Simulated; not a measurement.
## Molecular dynamics of C₂H₇FSi₂ (part 2 of 3)

Continued. System: C₂H₇FSi₂, SMILES FC1[SiH2]C[SiH2]1. Method: RKS PBE0/STO-3G. It belongs to a series of runs on one base structure; here: dynamics from the start.

Geometry of the input (Å):
```
F  1.2612  1.0066  1.9838
C  0.1871  0.5541  1.2049
Si 0.1957  -1.2388  0.5092
C  -0.4089  -0.5588  -1.1399
Si -0.0354  1.2040  -0.5915
H  -0.7585  0.7180  1.7676
H  1.5277  -1.7936  0.4202
H  -0.6709  -2.1918  1.1693
H  0.1388  -0.9030  -2.0191
H  -1.4722  -0.7375  -1.3132
H  1.1967  1.7065  -1.1566
H  -1.0843  2.1792  -0.8004
```

**Output, continued**
```
md step   136: t =    68.00 fs  T =   367.2 K  F+E_penalty+E_count = -20401.39975271 eV  E_kin = 0.569549 eV  (19 SCF iters)
md step   137: t =    68.50 fs  T =   358.2 K  F+E_penalty+E_count = -20401.41403297 eV  E_kin = 0.555565 eV  (19 SCF iters)
md step   138: t =    69.00 fs  T =   404.3 K  F+E_penalty+E_count = -20401.42351243 eV  E_kin = 0.627099 eV  (19 SCF iters)
md step   139: t =    69.50 fs  T =   392.4 K  F+E_penalty+E_count = -20401.42390788 eV  E_kin = 0.608618 eV  (19 SCF iters)
md step   140: t =    70.00 fs  T =   400.7 K  F+E_penalty+E_count = -20401.41261231 eV  E_kin = 0.621547 eV  (19 SCF iters)
md step   141: t =    70.50 fs  T =   368.0 K  F+E_penalty+E_count = -20401.39510942 eV  E_kin = 0.570777 eV  (19 SCF iters)
md step   142: t =    71.00 fs  T =   364.4 K  F+E_penalty+E_count = -20401.37722073 eV  E_kin = 0.565180 eV  (19 SCF iters)
md step   143: t =    71.50 fs  T =   349.9 K  F+E_penalty+E_count = -20401.35487208 eV  E_kin = 0.542727 eV  (19 SCF iters)
md step   144: t =    72.00 fs  T =   344.1 K  F+E_penalty+E_count = -20401.33107425 eV  E_kin = 0.533684 eV  (19 SCF iters)
md step   145: t =    72.50 fs  T =   333.4 K  F+E_penalty+E_count = -20401.31833897 eV  E_kin = 0.517103 eV  (19 SCF iters)
md step   146: t =    73.00 fs  T =   337.6 K  F+E_penalty+E_count = -20401.32221064 eV  E_kin = 0.523616 eV  (19 SCF iters)
md step   147: t =    73.50 fs  T =   305.0 K  F+E_penalty+E_count = -20401.33055863 eV  E_kin = 0.473122 eV  (19 SCF iters)
md step   148: t =    74.00 fs  T =   286.3 K  F+E_penalty+E_count = -20401.33835056 eV  E_kin = 0.444060 eV  (19 SCF iters)
md step   149: t =    74.50 fs  T =   280.0 K  F+E_penalty+E_count = -20401.34643706 eV  E_kin = 0.434366 eV  (19 SCF iters)
md step   150: t =    75.00 fs  T =   277.9 K  F+E_penalty+E_count = -20401.35737189 eV  E_kin = 0.431063 eV  (19 SCF iters)
md step   151: t =    75.50 fs  T =   285.4 K  F+E_penalty+E_count = -20401.37180210 eV  E_kin = 0.442678 eV  (19 SCF iters)
md step   152: t =    76.00 fs  T =   309.8 K  F+E_penalty+E_count = -20401.39186667 eV  E_kin = 0.480477 eV  (19 SCF iters)
md step   153: t =    76.50 fs  T =   296.1 K  F+E_penalty+E_count = -20401.41892660 eV  E_kin = 0.459323 eV  (19 SCF iters)
md step   154: t =    77.00 fs  T =   299.6 K  F+E_penalty+E_count = -20401.45121021 eV  E_kin = 0.464710 eV  (19 SCF iters)
md step   155: t =    77.50 fs  T =   334.2 K  F+E_penalty+E_count = -20401.48407214 eV  E_kin = 0.518451 eV  (19 SCF iters)
md step   156: t =    78.00 fs  T =   349.4 K  F+E_penalty+E_count = -20401.50857586 eV  E_kin = 0.542029 eV  (19 SCF iters)
md step   157: t =    78.50 fs  T =   345.8 K  F+E_penalty+E_count = -20401.51339352 eV  E_kin = 0.536374 eV  (19 SCF iters)
md step   158: t =    79.00 fs  T =   323.7 K  F+E_penalty+E_count = -20401.49761633 eV  E_kin = 0.502032 eV  (19 SCF iters)
md step   159: t =    79.50 fs  T =   304.6 K  F+E_penalty+E_count = -20401.47017459 eV  E_kin = 0.472538 eV  (19 SCF iters)
md step   160: t =    80.00 fs  T =   303.7 K  F+E_penalty+E_count = -20401.43997996 eV  E_kin = 0.471022 eV  (19 SCF iters)
md step   161: t =    80.50 fs  T =   274.3 K  F+E_penalty+E_count = -20401.41301950 eV  E_kin = 0.425482 eV  (19 SCF iters)
md step   162: t =    81.00 fs  T =   254.6 K  F+E_penalty+E_count = -20401.39653733 eV  E_kin = 0.394875 eV  (19 SCF iters)
md step   163: t =    81.50 fs  T =   253.7 K  F+E_penalty+E_count = -20401.39724987 eV  E_kin = 0.393565 eV  (19 SCF iters)
md step   164: t =    82.00 fs  T =   248.6 K  F+E_penalty+E_count = -20401.41580991 eV  E_kin = 0.385652 eV  (19 SCF iters)
md step   165: t =    82.50 fs  T =   245.3 K  F+E_penalty+E_count = -20401.44898008 eV  E_kin = 0.380552 eV  (19 SCF iters)
md step   166: t =    83.00 fs  T =   281.2 K  F+E_penalty+E_count = -20401.48927860 eV  E_kin = 0.436208 eV  (19 SCF iters)
md step   167: t =    83.50 fs  T =   333.9 K  F+E_penalty+E_count = -20401.52740756 eV  E_kin = 0.517864 eV  (19 SCF iters)
md step   168: t =    84.00 fs  T =   344.2 K  F+E_penalty+E_count = -20401.55316325 eV  E_kin = 0.533855 eV  (19 SCF iters)
md step   169: t =    84.50 fs  T =   366.0 K  F+E_penalty+E_count = -20401.56254424 eV  E_kin = 0.567685 eV  (19 SCF iters)
md step   170: t =    85.00 fs  T =   375.8 K  F+E_penalty+E_count = -20401.55684804 eV  E_kin = 0.582906 eV  (19 SCF iters)
md step   171: t =    85.50 fs  T =   336.8 K  F+E_penalty+E_count = -20401.54237245 eV  E_kin = 0.522442 eV  (19 SCF iters)
md step   172: t =    86.00 fs  T =   346.5 K  F+E_penalty+E_count = -20401.53476213 eV  E_kin = 0.537397 eV  (19 SCF iters)
md step   173: t =    86.50 fs  T =   360.3 K  F+E_penalty+E_count = -20401.54266404 eV  E_kin = 0.558842 eV  (19 SCF iters)
md step   174: t =    87.00 fs  T =   379.9 K  F+E_penalty+E_count = -20401.56225961 eV  E_kin = 0.589303 eV  (19 SCF iters)
md step   175: t =    87.50 fs  T =   390.9 K  F+E_penalty+E_count = -20401.58431973 eV  E_kin = 0.606376 eV  (18 SCF iters)
md step   176: t =    88.00 fs  T =   419.8 K  F+E_penalty+E_count = -20401.60729002 eV  E_kin = 0.651147 eV  (18 SCF iters)
md step   177: t =    88.50 fs  T =   431.8 K  F+E_penalty+E_count = -20401.62642934 eV  E_kin = 0.669827 eV  (18 SCF iters)
md step   178: t =    89.00 fs  T =   413.6 K  F+E_penalty+E_count = -20401.63715714 eV  E_kin = 0.641606 eV  (18 SCF iters)
md step   179: t =    89.50 fs  T =   427.4 K  F+E_penalty+E_count = -20401.63871942 eV  E_kin = 0.662946 eV  (18 SCF iters)
md step   180: t =    90.00 fs  T =   442.2 K  F+E_penalty+E_count = -20401.63154470 eV  E_kin = 0.685948 eV  (18 SCF iters)
md step   181: t =    90.50 fs  T =   397.1 K  F+E_penalty+E_count = -20401.61319275 eV  E_kin = 0.615992 eV  (18 SCF iters)
md step   182: t =    91.00 fs  T =   397.5 K  F+E_penalty+E_count = -20401.58826126 eV  E_kin = 0.616634 eV  (18 SCF iters)
md step   183: t =    91.50 fs  T =   399.3 K  F+E_penalty+E_count = -20401.55901734 eV  E_kin = 0.619327 eV  (18 SCF iters)
md step   184: t =    92.00 fs  T =   369.8 K  F+E_penalty+E_count = -20401.52926442 eV  E_kin = 0.573670 eV  (18 SCF iters)
md step   185: t =    92.50 fs  T =   344.6 K  F+E_penalty+E_count = -20401.49882152 eV  E_kin = 0.534490 eV  (18 SCF iters)
md step   186: t =    93.00 fs  T =   333.4 K  F+E_penalty+E_count = -20401.46724944 eV  E_kin = 0.517216 eV  (18 SCF iters)
md step   187: t =    93.50 fs  T =   305.3 K  F+E_penalty+E_count = -20401.44131970 eV  E_kin = 0.473584 eV  (18 SCF iters)
md step   188: t =    94.00 fs  T =   278.2 K  F+E_penalty+E_count = -20401.42621246 eV  E_kin = 0.431508 eV  (18 SCF iters)
md step   189: t =    94.50 fs  T =   280.0 K  F+E_penalty+E_count = -20401.42062989 eV  E_kin = 0.434275 eV  (18 SCF iters)
md step   190: t =    95.00 fs  T =   301.0 K  F+E_penalty+E_count = -20401.42468037 eV  E_kin = 0.466921 eV  (18 SCF iters)
md step   191: t =    95.50 fs  T =   372.8 K  F+E_penalty+E_count = -20401.43757384 eV  E_kin = 0.578216 eV  (18 SCF iters)
md step   192: t =    96.00 fs  T =   366.2 K  F+E_penalty+E_count = -20401.45447789 eV  E_kin = 0.568026 eV  (18 SCF iters)
md step   193: t =    96.50 fs  T =   377.1 K  F+E_penalty+E_count = -20401.47337095 eV  E_kin = 0.584968 eV  (18 SCF iters)
md step   194: t =    97.00 fs  T =   370.5 K  F+E_penalty+E_count = -20401.48260846 eV  E_kin = 0.574624 eV  (18 SCF iters)
md step   195: t =    97.50 fs  T =   353.2 K  F+E_penalty+E_count = -20401.47312424 eV  E_kin = 0.547917 eV  (18 SCF iters)
md step   196: t =    98.00 fs  T =   350.0 K  F+E_penalty+E_count = -20401.44894997 eV  E_kin = 0.542941 eV  (18 SCF iters)
md step   197: t =    98.50 fs  T =   326.2 K  F+E_penalty+E_count = -20401.41508925 eV  E_kin = 0.506033 eV  (18 SCF iters)
md step   198: t =    99.00 fs  T =   340.9 K  F+E_penalty+E_count = -20401.38662856 eV  E_kin = 0.528766 eV  (18 SCF iters)
md step   199: t =    99.50 fs  T =   340.8 K  F+E_penalty+E_count = -20401.37877198 eV  E_kin = 0.528693 eV  (18 SCF iters)
md step   200: t =   100.00 fs  T =   386.9 K  F+E_penalty+E_count = -20401.39817210 eV  E_kin = 0.600078 eV  (19 SCF iters)
md step   201: t =   100.50 fs  T =   364.4 K  F+E_penalty+E_count = -20401.43180984 eV  E_kin = 0.565237 eV  (19 SCF iters)
md step   202: t =   101.00 fs  T =   391.8 K  F+E_penalty+E_count = -20401.45800419 eV  E_kin = 0.607664 eV  (19 SCF iters)
md step   203: t =   101.50 fs  T =   400.2 K  F+E_penalty+E_count = -20401.46150181 eV  E_kin = 0.620721 eV  (19 SCF iters)
md step   204: t =   102.00 fs  T =   409.9 K  F+E_penalty+E_count = -20401.43974457 eV  E_kin = 0.635870 eV  (19 SCF iters)
md step   205: t =   102.50 fs  T =   393.7 K  F+E_penalty+E_count = -20401.39670175 eV  E_kin = 0.610637 eV  (19 SCF iters)
md step   206: t =   103.00 fs  T =   344.3 K  F+E_penalty+E_count = -20401.34079920 eV  E_kin = 0.534037 eV  (19 SCF iters)
md step   207: t =   103.50 fs  T =   315.5 K  F+E_penalty+E_count = -20401.28419200 eV  E_kin = 0.489312 eV  (19 SCF iters)
md step   208: t =   104.00 fs  T =   329.9 K  F+E_penalty+E_count = -20401.23236679 eV  E_kin = 0.511699 eV  (19 SCF iters)
md step   209: t =   104.50 fs  T =   312.7 K  F+E_penalty+E_count = -20401.19690135 eV  E_kin = 0.485015 eV  (19 SCF iters)
md step   210: t =   105.00 fs  T =   308.8 K  F+E_penalty+E_count = -20401.19094898 eV  E_kin = 0.478966 eV  (19 SCF iters)
md step   211: t =   105.50 fs  T =   344.3 K  F+E_penalty+E_count = -20401.21636024 eV  E_kin = 0.534106 eV  (19 SCF iters)
md step   212: t =   106.00 fs  T =   394.0 K  F+E_penalty+E_count = -20401.26056265 eV  E_kin = 0.611065 eV  (19 SCF iters)
md step   213: t =   106.50 fs  T =   424.5 K  F+E_penalty+E_count = -20401.30649654 eV  E_kin = 0.658387 eV  (19 SCF iters)
md step   214: t =   107.00 fs  T =   410.6 K  F+E_penalty+E_count = -20401.33904133 eV  E_kin = 0.636915 eV  (19 SCF iters)
md step   215: t =   107.50 fs  T =   430.4 K  F+E_penalty+E_count = -20401.35525892 eV  E_kin = 0.667577 eV  (19 SCF iters)
md step   216: t =   108.00 fs  T =   476.5 K  F+E_penalty+E_count = -20401.35864559 eV  E_kin = 0.739065 eV  (19 SCF iters)
md step   217: t =   108.50 fs  T =   456.8 K  F+E_penalty+E_count = -20401.34417998 eV  E_kin = 0.708540 eV  (19 SCF iters)
md step   218: t =   109.00 fs  T =   404.0 K  F+E_penalty+E_count = -20401.32458284 eV  E_kin = 0.626683 eV  (19 SCF iters)
md step   219: t =   109.50 fs  T =   444.2 K  F+E_penalty+E_count = -20401.31734975 eV  E_kin = 0.689081 eV  (19 SCF iters)
md step   220: t =   110.00 fs  T =   410.3 K  F+E_penalty+E_count = -20401.32829176 eV  E_kin = 0.636492 eV  (19 SCF iters)
md step   221: t =   110.50 fs  T =   445.2 K  F+E_penalty+E_count = -20401.35491135 eV  E_kin = 0.690489 eV  (19 SCF iters)
md step   222: t =   111.00 fs  T =   461.1 K  F+E_penalty+E_count = -20401.39160648 eV  E_kin = 0.715257 eV  (19 SCF iters)
md step   223: t =   111.50 fs  T =   492.0 K  F+E_penalty+E_count = -20401.42412677 eV  E_kin = 0.763110 eV  (19 SCF iters)
md step   224: t =   112.00 fs  T =   495.9 K  F+E_penalty+E_count = -20401.43608118 eV  E_kin = 0.769181 eV  (19 SCF iters)
md step   225: t =   112.50 fs  T =   455.3 K  F+E_penalty+E_count = -20401.42538046 eV  E_kin = 0.706152 eV  (19 SCF iters)
md step   226: t =   113.00 fs  T =   449.9 K  F+E_penalty+E_count = -20401.39556330 eV  E_kin = 0.697823 eV  (19 SCF iters)
md step   227: t =   113.50 fs  T =   419.0 K  F+E_penalty+E_count = -20401.34976024 eV  E_kin = 0.649958 eV  (19 SCF iters)
md step   228: t =   114.00 fs  T =   384.4 K  F+E_penalty+E_count = -20401.30019186 eV  E_kin = 0.596316 eV  (19 SCF iters)
md step   229: t =   114.50 fs  T =   362.9 K  F+E_penalty+E_count = -20401.26055356 eV  E_kin = 0.562957 eV  (19 SCF iters)
md step   230: t =   115.00 fs  T =   363.6 K  F+E_penalty+E_count = -20401.23790472 eV  E_kin = 0.563947 eV  (19 SCF iters)
md step   231: t =   115.50 fs  T =   375.3 K  F+E_penalty+E_count = -20401.22979756 eV  E_kin = 0.582062 eV  (19 SCF iters)
md step   232: t =   116.00 fs  T =   352.7 K  F+E_penalty+E_count = -20401.22792990 eV  E_kin = 0.547125 eV  (19 SCF iters)
md step   233: t =   116.50 fs  T =   374.3 K  F+E_penalty+E_count = -20401.22951543 eV  E_kin = 0.580567 eV  (19 SCF iters)
md step   234: t =   117.00 fs  T =   371.5 K  F+E_penalty+E_count = -20401.22744580 eV  E_kin = 0.576210 eV  (19 SCF iters)
md step   235: t =   117.50 fs  T =   345.7 K  F+E_penalty+E_count = -20401.21868890 eV  E_kin = 0.536263 eV  (19 SCF iters)
md step   236: t =   118.00 fs  T =   331.3 K  F+E_penalty+E_count = -20401.20989596 eV  E_kin = 0.513951 eV  (19 SCF iters)
md step   237: t =   118.50 fs  T =   343.7 K  F+E_penalty+E_count = -20401.20296155 eV  E_kin = 0.533157 eV  (19 SCF iters)
md step   238: t =   119.00 fs  T =   330.9 K  F+E_penalty+E_count = -20401.19319188 eV  E_kin = 0.513249 eV  (19 SCF iters)
md step   239: t =   119.50 fs  T =   298.6 K  F+E_penalty+E_count = -20401.17932360 eV  E_kin = 0.463112 eV  (19 SCF iters)
md step   240: t =   120.00 fs  T =   294.2 K  F+E_penalty+E_count = -20401.16896727 eV  E_kin = 0.456301 eV  (19 SCF iters)
md step   241: t =   120.50 fs  T =   274.8 K  F+E_penalty+E_count = -20401.16571016 eV  E_kin = 0.426233 eV  (19 SCF iters)
md step   242: t =   121.00 fs  T =   244.1 K  F+E_penalty+E_count = -20401.17347455 eV  E_kin = 0.378600 eV  (19 SCF iters)
md step   243: t =   121.50 fs  T =   273.8 K  F+E_penalty+E_count = -20401.19768301 eV  E_kin = 0.424675 eV  (19 SCF iters)
md step   244: t =   122.00 fs  T =   298.3 K  F+E_penalty+E_count = -20401.23388736 eV  E_kin = 0.462651 eV  (19 SCF iters)
md step   245: t =   122.50 fs  T =   353.4 K  F+E_penalty+E_count = -20401.27500991 eV  E_kin = 0.548236 eV  (19 SCF iters)
md step   246: t =   123.00 fs  T =   377.5 K  F+E_penalty+E_count = -20401.31461732 eV  E_kin = 0.585557 eV  (19 SCF iters)
md step   247: t =   123.50 fs  T =   347.2 K  F+E_penalty+E_count = -20401.34704208 eV  E_kin = 0.538551 eV  (19 SCF iters)
md step   248: t =   124.00 fs  T =   389.2 K  F+E_penalty+E_count = -20401.36696335 eV  E_kin = 0.603688 eV  (19 SCF iters)
md step   249: t =   124.50 fs  T =   361.7 K  F+E_penalty+E_count = -20401.37073324 eV  E_kin = 0.560996 eV  (19 SCF iters)
md step   250: t =   125.00 fs  T =   366.8 K  F+E_penalty+E_count = -20401.36599616 eV  E_kin = 0.569007 eV  (19 SCF iters)
md step   251: t =   125.50 fs  T =   356.2 K  F+E_penalty+E_count = -20401.35961913 eV  E_kin = 0.552475 eV  (19 SCF iters)
md step   252: t =   126.00 fs  T =   350.4 K  F+E_penalty+E_count = -20401.35477516 eV  E_kin = 0.543582 eV  (19 SCF iters)
md step   253: t =   126.50 fs  T =   357.8 K  F+E_penalty+E_count = -20401.35646385 eV  E_kin = 0.555057 eV  (19 SCF iters)
md step   254: t =   127.00 fs  T =   415.4 K  F+E_penalty+E_count = -20401.37328208 eV  E_kin = 0.644413 eV  (19 SCF iters)
md step   255: t =   127.50 fs  T =   424.1 K  F+E_penalty+E_count = -20401.40452049 eV  E_kin = 0.657791 eV  (19 SCF iters)
md step   256: t =   128.00 fs  T =   421.5 K  F+E_penalty+E_count = -20401.43819659 eV  E_kin = 0.653793 eV  (19 SCF iters)
md step   257: t =   128.50 fs  T =   428.1 K  F+E_penalty+E_count = -20401.47134202 eV  E_kin = 0.664050 eV  (19 SCF iters)
md step   258: t =   129.00 fs  T =   430.5 K  F+E_penalty+E_count = -20401.50167796 eV  E_kin = 0.667697 eV  (19 SCF iters)
md step   259: t =   129.50 fs  T =   457.8 K  F+E_penalty+E_count = -20401.52132046 eV  E_kin = 0.710033 eV  (19 SCF iters)
md step   260: t =   130.00 fs  T =   450.4 K  F+E_penalty+E_count = -20401.52403369 eV  E_kin = 0.698574 eV  (19 SCF iters)
md step   261: t =   130.50 fs  T =   450.8 K  F+E_penalty+E_count = -20401.50729481 eV  E_kin = 0.699269 eV  (19 SCF iters)
md step   262: t =   131.00 fs  T =   398.6 K  F+E_penalty+E_count = -20401.47864903 eV  E_kin = 0.618249 eV  (19 SCF iters)
md step   263: t =   131.50 fs  T =   404.2 K  F+E_penalty+E_count = -20401.45129096 eV  E_kin = 0.626997 eV  (19 SCF iters)
md step   264: t =   132.00 fs  T =   420.8 K  F+E_penalty+E_count = -20401.43160571 eV  E_kin = 0.652734 eV  (19 SCF iters)
md step   265: t =   132.50 fs  T =   425.5 K  F+E_penalty+E_count = -20401.42059428 eV  E_kin = 0.660048 eV  (19 SCF iters)
these checks for a lower state are left out or cut short: stability, starts, cluster_reference, orbital_swaps, neighbouring_geometries, increment
557 factors; integrals over basis functions are off by at most 9.8e-6 eV
mean field -20401.41241316 eV, -749.7380776096 hartree, gradient 1.9e-6 eV, S^2 0.000000; 0 other end points of the search recorded, 0 dependent functions left out
the calculation of the forces begins
reference -20401.41243002 eV, -749.7380782294 hartree; 28, 28 occupied and 12, 12 virtual orbitals, 557 factors
md step   266: t =   133.00 fs  T =   450.5 K  F+E_penalty+E_count = -20401.41241316 eV  E_kin = 0.698792 eV  (19 SCF iters)
```

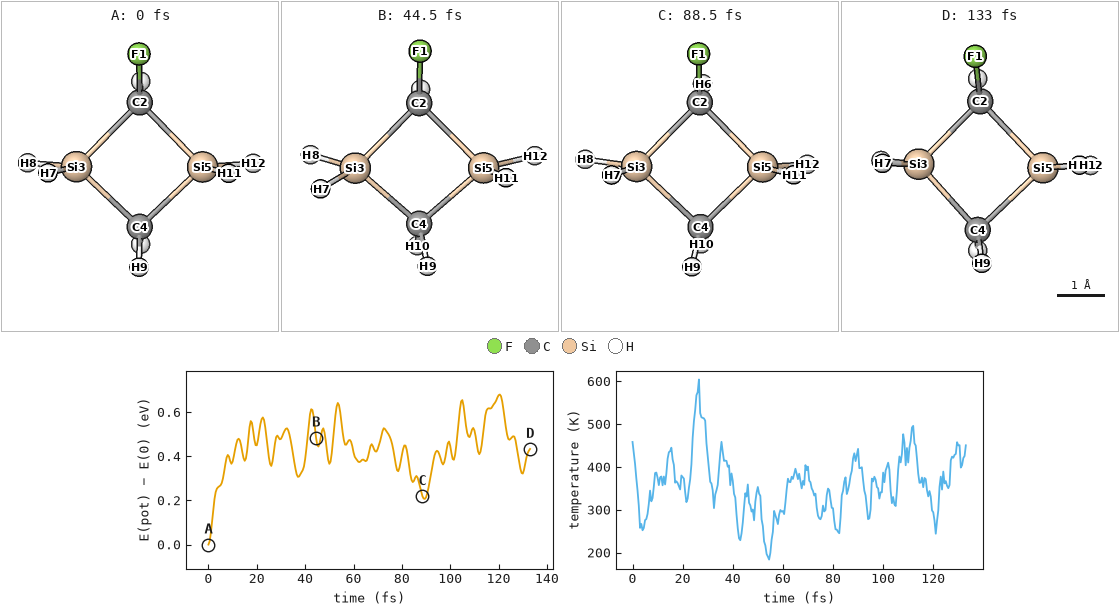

Frames of the molecular dynamics (ball-and-stick, seen on its broad side) above the curves, on which the letters mark them. The trajectory kept here has 267 frames over 133 fs. The temperature starts at 458 K, ranges from 184 to 604 K and averages 364 K over the second half. The potential energy ends 0.433 eV above its first value. After an unweighted best fit of the last frame on the first, the root-mean-square displacement is 0.20 Å, and H8 has moved furthest (0.35 Å).

```
Total energy: -20401.41243002 eV, -749.7380782294 hartree
Atom 0 at     1.326838     0.706936     2.244973 Å, force    -1.048938     0.369885    -0.712534 eV/Å
Atom 1 at     0.205501     0.553001     1.358334 Å, force     2.089091    -0.095665    -0.423844 eV/Å
Atom 2 at     0.067466    -1.155034     0.597941 Å, force     0.234390    -0.794095    -0.629435 eV/Å
Atom 3 at    -0.055085    -0.491993    -1.163392 Å, force    -0.249635     2.107172     2.321298 eV/Å
Atom 4 at     0.278755     1.268340    -0.453516 Å, force    -2.600339    -0.064937     0.833485 eV/Å
Atom 5 at    -0.723364     0.765728     1.867384 Å, force    -0.797160     0.685335     0.616571 eV/Å
Atom 6 at     1.223463    -1.978006     0.848006 Å, force     0.016046    -0.197281     0.032690 eV/Å
Atom 7 at    -1.148697    -1.764936     1.016747 Å, force    -0.406960    -0.602310     0.128583 eV/Å
Atom 8 at     0.667755    -0.740804    -1.889362 Å, force     0.911789    -0.912216    -1.139751 eV/Å
Atom 9 at    -1.065590    -0.560459    -1.526848 Å, force    -0.424234    -0.168423    -0.607723 eV/Å
Atom 10 at     1.467621     1.905265    -0.736679 Å, force     2.006338     0.462154    -0.554174 eV/Å
Atom 11 at    -0.720097     2.324022    -0.738430 Å, force     0.269614    -0.789620     0.134836 eV/Å
Dipole moment:    -0.137669    -0.092008    -0.195396 e Å
Checks for a lower state left out: stability, starts, cluster_reference, orbital_swaps, neighbouring_geometries, increment
```

The PBE0/STO-3G dynamics run behind this (12 atoms in its input) needed 6.2 min of wall time on one thread of Intel Xeon Platinum 8488C (Sapphire Rapids). Command: `dft run input.yaml --threads 1 --pin off --max-ram 2048MiB --backend cpu --events-out ev --progress --plain --runs-dir out`. The host was shared, and the program was a development build.
